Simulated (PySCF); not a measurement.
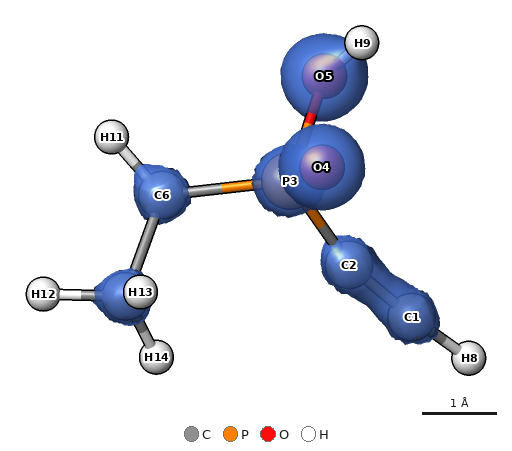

Figure. C$_{4}$H$_{7}$O$_{2}$P. Isosurface of the electron density at 2 e/Å³ (blue), seen at a tilt.

Geometry: GFN2-xTB, normal-mode sample at 600 K.

These are results of PBE0/pcSseg-1, SCF density, gas phase, non-relativistic in PySCF 2.14.0, not measurements.

Input

```
{"job": {"kind": "nmr", "xc": "PBE0", "basis": "pcSseg-1"}, "charge": 0, "multiplicity": 1}
C      1.701791    -2.183986     0.501906
C      1.146996    -1.079010     0.363271
P      0.754645     0.576722     0.381250
O      1.023292     1.372603     1.622018
O      1.870204     1.161206    -0.743870
C     -0.812072     0.588955    -0.586898
C     -1.915173    -0.024051     0.390323
H      2.259436    -3.166566     0.517862
H      2.421646     1.733779    -0.237633
H     -0.547386    -0.071693    -1.512255
H     -1.139054     1.515735    -1.010002
H     -2.910064     0.288899    -0.030280
H     -1.865070     0.558944     1.336288
H     -1.789645    -1.136822     0.383452
```

Command:

```sh
OMP_NUM_THREADS=1 python probes_run.py task.json out
```

Which contacts does the surface bridge?

Answer. At this value the surface falls into eleven separate pieces. It bridges the sampled C–C (1.24 Å) and O–H (0.94 Å) contacts, where the density stays above the isovalue. It is pinched off along the sampled P–O (1.50 Å) and C–P (1.70 Å) contacts. On the grid the lowest density along these lines, outside the cores, is 2.5 e/Å³ (C–C, 1.24 Å), 1.6 e/Å³ (P–O, 1.50 Å), 1.2 e/Å³ (C–P, 1.70 Å) and 2.6 e/Å³ (O–H, 0.94 Å).

Run time: the PBE0/pcSseg-1 NMR shielding run behind this (14 atoms in its input) took 27 s of wall time on one thread of Arm Neoverse V1, with a peak memory of 0.74 GiB. The host was shared with other jobs, which can slow a run.
